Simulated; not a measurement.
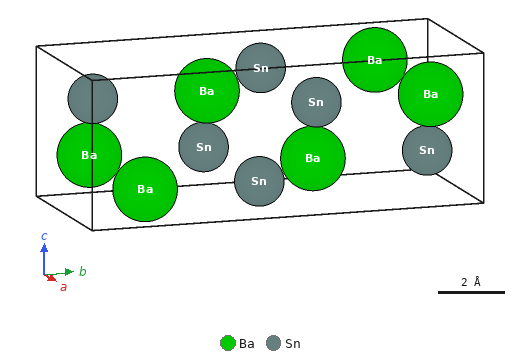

**Figure 1.** The structure (spheres-only view of the cell 2 times as large as that of the calculation, set on its symmetry axes, seen slightly off an axis). An atom can appear more than once, as a periodic image.

Run report: BaSn, single-point calculation

System: BaSn (Cmcm, 4 atoms in the cell).
Method: DFT, PBEsol, plane waves, PAW, no spin polarisation.

The structure was built on a prototype by a generator; it need not be a known phase.

## The program's output
```
Engine: dft, aarch64-unknown-linux-gnu
Pseudopotentials: kind: paw
Pseudopotential: Ba, paw, valence charge 10, recommended cutoff 420 eV (normal), Ba.paw
Pseudopotential: Sn, paw, valence charge 14, recommended cutoff 420 eV (normal), Sn.paw
Functional definition: PBEsol
  exchange = pbesol_x
  correlation = pbesol_c
Crystal: 4 atoms, lattice volume = 154.137 Å³
Basis set: ecut = 420 eV, 3007 PW (Γ), exchange–correlation on 192×192×128 points (64 copies of the dense FFT grid, shifted against one another)
Bands: 28, of which v1, the nominal top of the filled ones, is band 24 counted from 1 (23 counted from 0)
Symmetry: 8 space group operations
Space group: Cmcm (ITA 63), of the structure as read, at distance tolerance 5.4e-5 Å
k-points: 186 of 1000
Non-local potential: Ba, projectors of the file, l = 0: 3, l = 1: 2, l = 2: 2, l = 3: 2
Non-local potential: Sn, projectors of the file, l = 0: 2, l = 1: 2, l = 2: 2, l = 3: 2
PAW form: soft (Blöchl's): semilocal exchange-correlation on the pseudo side does not see the compensation charge
PAW frozen core: Ba, regenerated for the run's functional, and the local potential with it (the file was generated under x = pbe(κ = 0.804, μ = 0.2195149727645171), c = pbe(β = 0.06672455060314922))
PAW frozen core: Sn, regenerated for the run's functional, and the local potential with it (the file was generated under x = pbe(κ = 0.804, μ = 0.2195149727645171), c = pbe(β = 0.06672455060314922))
PAW one-centre angular grid: Ba, 194 points (default); XC on 64 Gauss nodes
PAW one-centre angular grid: Sn, 590 points (default); XC on 64 Gauss nodes
Initial density: superposition of atomic densities (neutral atoms: chi_scale 0, normalization atom), corrected by the library's trained network
Initial wavefunctions: pseudopotential atomic-orbital guess
Functional: x = pbesol(κ = 0.804, μ = 0.12345679012345678), c = pbesol(β = 0.046)
SCF iter   1: F=—  HF=-23627.769124 eV  |F-HF|=—  |Δ(HF+E_count)|=         —  Δρ=2.21e-3  dr2=1.08e-2  ethr=1.77e-3  ⟨swp⟩=8.8  Hψ=28309  notcnv=0
preconditioner: auto → Kerker (q_TF=auto, 2.246 Å⁻¹)  [metal: Δε(μ)=0.023 eV  Ē_g=9.712 eV  σ=0.050 eV  W_gap=0.25  n_scr=26 (ndim 8)  ℏωp=14.7 eV  f_vac=0.000  D(μ)=1.34/eV (n_scr^D=2)]
SCF iter   2: F=—  HF=-23627.764626 eV  |F-HF|=—  |Δ(HF+E_count)|=   4.50e-3  Δρ=1.33e-3  dr2=4.60e-3  ethr=2.26e-5  ⟨swp⟩=2.3  Hψ=9755  notcnv=0
SCF iter   3: F=—  HF=-23627.763865 eV  |F-HF|=—  |Δ(HF+E_count)|=   7.62e-4  Δρ=3.79e-4  dr2=2.05e-4  ethr=9.58e-6  ⟨swp⟩=2.0  Hψ=9310  notcnv=0
SCF iter   4: F=—  HF=-23627.763858 eV  |F-HF|=—  |Δ(HF+E_count)|=   7.12e-6  Δρ=3.23e-4  dr2=1.75e-4  ethr=4.26e-7  ⟨swp⟩=2.0  Hψ=9305  notcnv=0
SCF iter   5: F=—  HF=-23627.763775 eV  |F-HF|=—  |Δ(HF+E_count)|=   8.28e-5  Δρ=7.61e-5  dr2=1.11e-5  ethr=3.66e-7  ⟨swp⟩=2.0  Hψ=9302  notcnv=0
SCF iter   6: F=—  HF=-23627.763770 eV  |F-HF|=—  |Δ(HF+E_count)|=   4.68e-6  Δρ=1.98e-5  dr2=8.01e-7  ethr=2.30e-8  ⟨swp⟩=2.0  Hψ=9311  notcnv=0
SCF iter   7: F=-23627.763770 eV  HF=-23627.763770 eV  |F-HF|=2.48e-8  |Δ(HF+E_count)|=   1.41e-7  Δρ=4.53e-6  dr2=6.60e-8  ethr=2.08e-10  ⟨swp⟩=3.9  Hψ=26024  notcnv=0
SCF 1 converged in 7 iterations: F = -23627.763770 eV  dr2 = 6.60e-8
  greatest PAW one-centre occupation: 0.990 electrons in one spin orbital (limit 2), on the Sn atom at site 3 (counted from 0), in its partial waves of l = 2
```

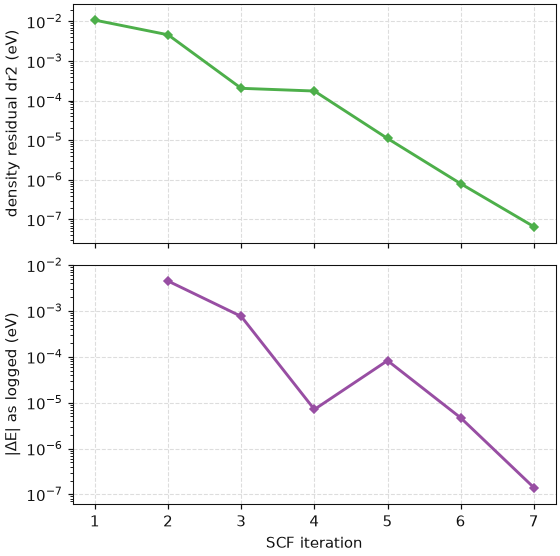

**Figure 2.** Convergence of the self-consistent field: density residual dr2 and size of the energy change against the SCF iteration. The residual falls at every step.

```
SCF converged after 7 iterations
Free energy (F): -23627.763770 eV
Harris-Foulkes:  -23627.763770 eV  (|F-HF|=2.48e-8)
Internal energy: -23627.762102 eV  (E = F + TS)
E sigma→0 (E₀):  -23627.762936 eV
Entropy (-TS):   -0.001668 eV (-0.417 meV/atom)
Fermi energy:    8.538232 eV
--- Per-component energies (eV) ---
  E_band       = -322.102624
  E_kinetic    = 713.311750
  E_local      = -3095.573069  (includes V_loc(G=0)·N_el)
  E_nonlocal   = 55.808697
  E_hartree    = 1628.225795
  E_xc         = -1091.999769
  E_vxc        = -465.078528  (∫ρ·V_xc dr)
  E_paw        = -18413.211082  (= ΣΔE_a)
  E_vpaw       = -787.014114  (= ΣTr[D̂ρ^β])
  E_aug_tail   = -0.000005  (compensation charges beyond the density's cutoff)
  E_ewald      = -3425.196964
  E_core_change = 0.872546  (= ΣΔE_core)
  E_smearing   = -0.001668  (= −TS)
  E_closure    = 0.000000  (closes the sum)
  Σ components = -23627.763770   (vs F -23627.763770, Δ=0.00e0)
--- Forces (eV/Å), atoms counted from 1 ---
  atom   1  Ba     0.00000000    -0.00424144     0.00000000
  atom   2  Ba     0.00000000     0.00424144     0.00000000
  atom   3  Sn     0.00000000    -0.00221894     0.00000000
  atom   4  Sn     0.00000000     0.00221894     0.00000000
  max |Σ_I F_I| component: 0.00e0 eV/Å
--- Stress (GPa, compression-positive) ---
       -0.341017       0.000000       0.000000
        0.000000      -0.331951       0.000000
        0.000000       0.000000      -0.390089
  P = ⅓ Tr σ = -0.3544 GPa (-3.544 kbar)
```

The run was set up as follows.

## The input
```yaml
crystal:
  lattice:
    - [2.6419375507, -6.2662400502, 0.0]
    - [2.6419375507, 6.2662400502, 0.0]
    - [0.0, 0.0, 4.6552902858]
  atoms:
    - { symbol: Ba, position: [0.86468734, 0.13531266, 0.25] }
    - { symbol: Ba, position: [0.13531266, 0.86468734, 0.75] }
    - { symbol: Sn, position: [0.5729495354, 0.4270504646, 0.25] }
    - { symbol: Sn, position: [0.4270504646, 0.5729495354, 0.75] }
basis:
  ecutwfc: 420
  ecutrho_ratio: 4
  xc_grid: 4
kpoints:
  mp_grid: { grid: [10, 10, 10] }
hamiltonian:
  xc: pbesol
scf:
  occupations: { method: gaussian, width: 0.05 }
output:
  forces: true
  stress: true
```

Run as:
```bash
dft run input.yaml --threads 4 --pin off --max-ram 9216MiB --backend cpu --events-out ev --progress --plain --runs-dir out
```

## Summary

```csv
quantity,value
outcome,converged
space group (tolerance 0.01 Å),Cmcm (63)
electrons treated,48
free energy,−23627.7638 eV
Fermi energy,8.538 eV
pressure,−0.35 GPa
largest force (length of the vector),0.004 eV/Å
hardware,"4 threads of Arm Neoverse V1, 24 GiB of memory available, shared host"
wall time,15 s (CPU time 59 s)
peak memory,1 GiB
```

## Remarks

Settings chosen away from the usual ones: basis.xc_grid = 4, kpoints.mp_grid.grid = [10, 10, 10].
